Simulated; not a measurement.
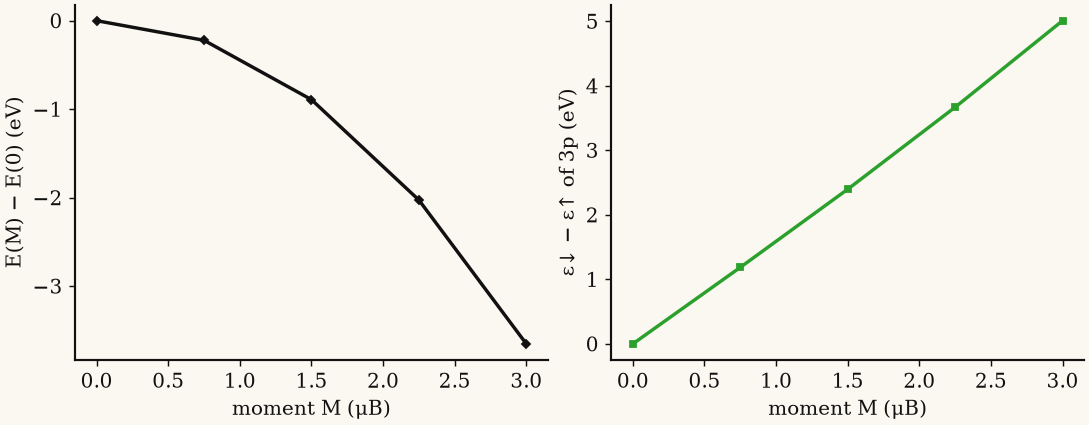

For Ar³⁺ in [Ne] 3s2 3p3, the spin moment of the 3p shell is fixed at a series of values. Method: non-relativistic Kohn-Sham, TPSS, spin-polarised, spherical densities, point nucleus; computed with the in-house radial solver. The plot shows the energy and the exchange splitting.

What is the spin-polarisation energy, and which exchange integral follows?

Answer. The energy falls with the moment, to −3.65 eV at M = 3 μB, the largest moment run, in line with Hund's first rule (at fractional spins the functional's fractional-spin error adds to the fall). A fit E = −I M²/4 gives an exchange integral I of about 1.6 eV, and the exchange splitting grows nearly in proportion to M, to 5.01 eV (1.7 eV per μB).

Timing: 5 timed runs behind this took 0.14 s of wall time each, on one thread (processor not recorded).
